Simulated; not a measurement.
U⁸⁶⁺ (Z = 92, 6 electrons); electrons: [He] 2s2 2p2 (open shells shared over both j by 2j + 1). Level of theory: Dirac Kohn-Sham, BLYP, spin-unpolarised, spherical densities, point nucleus. Computed with the in-house radial solver.

Wanted: the electron density ρ(r) on a logarithmic scale.

The density falls from 2.6×10⁶ electrons/bohr³ at the inner end (r = 0.00055 bohr) to 0.001 at r = 0.240 bohr, a common measure of the size of an atom or ion. The steps in the slope mark the shells; the radial density has its minima at 0.026 bohr.

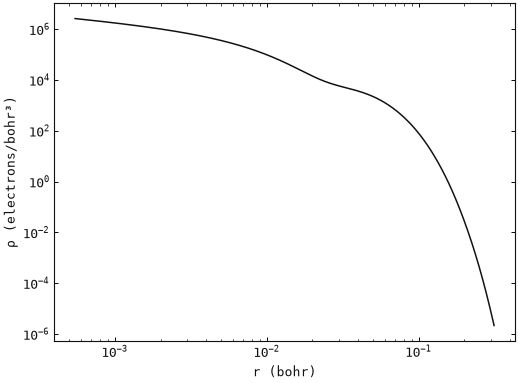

Timing: the run behind this needed 0.08 s of wall time on one thread (processor not recorded).
